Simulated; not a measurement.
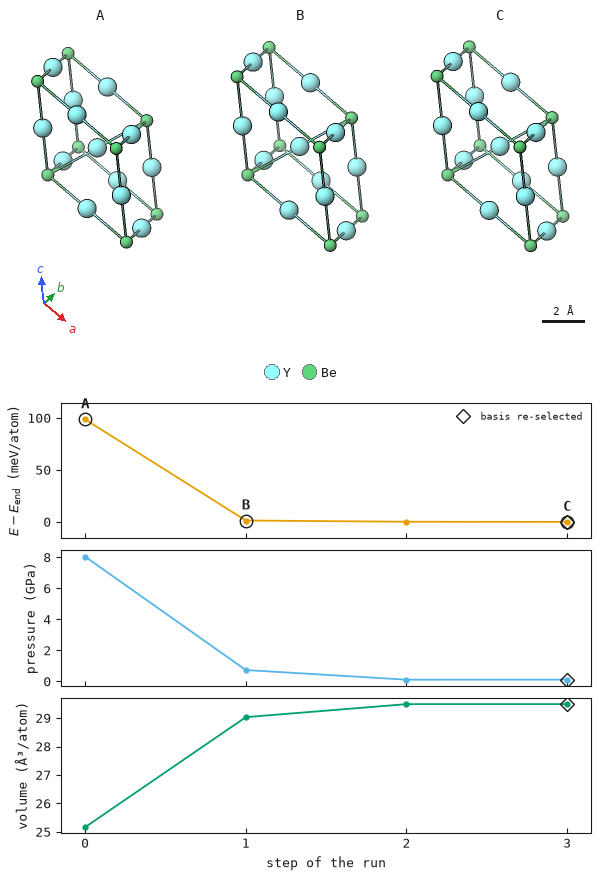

Frames of a relaxation of crystalline Y4Be (a generated structure, set up in Im-3m) (coarse preliminary run), marked on the history of the run. Style: ball-and-stick. Shown: the cell of the calculation, slightly off an axis.

The calculation used an electronic-structure code, DFT PBE, scalar-relativistic, plane waves, PAW.

Input file:
```yaml
crystal:
  lattice:
    - [-3.15681452, 3.15681452, 3.15681452]
    - [3.15681452, -3.15681452, 3.15681452]
    - [3.15681452, 3.15681452, -3.15681452]
  atoms:
    - { symbol: "Y", position: [0.5, 0.5, 0.5] }
    - { symbol: "Y", position: [0.0, 0.0, 0.5] }
    - { symbol: "Y", position: [0.0, 0.5, 0.0] }
    - { symbol: "Y", position: [0.5, 0.0, 0.0] }
    - { symbol: Be, position: [0.0, 0.0, 0.0] }
basis:
  ecutwfc: 420
kpoints:
  mp_grid: { grid: [4, 4, 4] }
hamiltonian:
  xc: pbe
scf:
  occupations: { method: gaussian, width: 0.1 }
  lower_state_search: "off"
output:
  forces: true
  stress: true
  eigenvalues: true
relax:
  adjacent_minimum: "off"
  f_tol: 0.04
  max_steps: 70
  cell: { stress_tol: 0.4 }
```

Run as
```bash
dft run input.yaml --threads 1 --pin off --max-ram 2048MiB --backend cpu --events-out ev --progress --plain --runs-dir out
```

> Describe the path.

Over 2 accepted moves (3 points after the start) the energy falls by 98.7 meV per atom. All forces vanish by symmetry, so only the cell relaxes. Pressure: 8.05 GPa at the start and 0.12 GPa at the end. At 1 point the geometry stayed and the basis and grid were re-selected for the new cell (energy shift of 0.2 meV per atom at most each time). No atom moves by more than 0.005 Å relative to the cell. The volume changes by +17.2 %, with a = b = c 5.468 → 5.764 Å (+5.4 %). Near-neighbour distances that change, for instance: Y1–Y2 3.157 → 3.328 Å, Y1–Be5 2.734 → 2.882 Å. The space group stays Im-3m (No. 229). The run took 9.8 s on 1 thread of AMD EPYC 7R43 64-Core Processor (Zen 3), with other jobs on the host, peak memory 0.45 GiB. Energy changes below include the shifts from bases selected anew. From step 0 to 1: volume +15.3 %, energy −97.3 meV per atom. From step 1 to 3: volume +1.6 %, energy −1.4 meV per atom.
